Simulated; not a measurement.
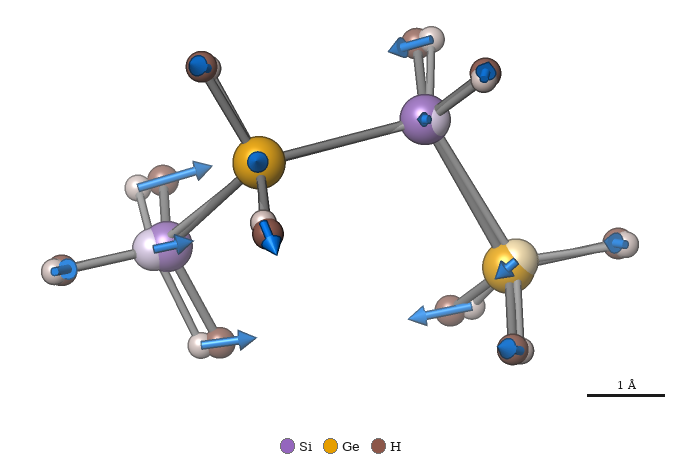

A relaxation of Ge₂Si₂H₁₀. The starting structure is drawn faded, the final one solid; blue arrows show the displacements, 3 times their true length. The two geometries are superimposed by the best rigid fit.

The picture is a ball-and-stick view, seen from a free direction.

The start comes from GFN2-xTB.

Theory: RKS PBE0-D4/def2-TZVP.

Input file:
```yaml
crystal:
  periodic: [false, false, false]
  atoms:
    - {symbol: Si, position_ang: [-2.190860, 0.486140, 1.270360]}
    - {symbol: Ge, position_ang: [-0.360430, -0.969980, 1.085190]}
    - {symbol: Si, position_ang: [1.658950, -0.359870, 0.050760]}
    - {symbol: Ge, position_ang: [1.236610, 0.569610, -2.050840]}
    - {symbol: H, position_ang: [-1.825070, 1.659610, 2.066750]}
    - {symbol: H, position_ang: [-2.588110, 0.947090, -0.061480]}
    - {symbol: H, position_ang: [-3.342850, -0.158760, 1.899880]}
    - {symbol: H, position_ang: [-0.021960, -1.540230, 2.450430]}
    - {symbol: H, position_ang: [-0.830860, -2.249730, 0.418100]}
    - {symbol: H, position_ang: [2.368070, 0.635630, 0.862590]}
    - {symbol: H, position_ang: [2.569600, -1.498740, -0.100020]}
    - {symbol: H, position_ang: [0.381050, 1.804670, -2.038560]}
    - {symbol: H, position_ang: [2.439950, 0.996730, -2.840640]}
    - {symbol: H, position_ang: [0.505900, -0.322170, -3.012530]}
basis:
  gaussian: {orbitals: def2-TZVP}
hamiltonian: {xc: pbe0, dispersion: d4}
relax: {f_tol: 0.005, max_steps: 150}
```

Run as
```bash
dft run in.yaml --threads 4 --pin off --events-out ev --progress --plain --max-ram 11315MiB
```

Question: Atoms of which element are displaced furthest, and by how much?

Answer: Hydrogen: up to 0.35 Å, against 0.20 Å for germanium.

Question: Describe the change and its energy.

Answer: After 19 accepted moves (21 points after the start) the energy has fallen by 0.246 eV. Largest force component: 0.79 eV/Å at the start, 0.0023 eV/Å at the end. The line search rejected the trial steps at points 18, 20 of the run, counted from 0. The atom that moves furthest after the best rigid fit is H5 (0.35 Å). Largest moves by element: H 0.35 Å, Ge 0.20 Å, Si 0.18 Å. Some distances before and after: Si3–Ge4 2.336 → 2.379 Å, Ge4–H12 1.503 → 1.538 Å, Ge2–Si3 2.350 → 2.380 Å, Ge2–H8 1.518 → 1.541 Å. Bond angles that change, for instance: Si1–Ge2–Si3 123.0° → 110.2°, H8–Ge2–H9 98.5° → 107.7°, H12–Ge4–H14 102.5° → 108.2°.

The PBE0-D4/def2-TZVP relaxation behind this (14 atoms in its input) needed 2.5 min (wall time) on 4 threads of Arm Neoverse V1. The host was shared, so the time is rough. The program was a development build.
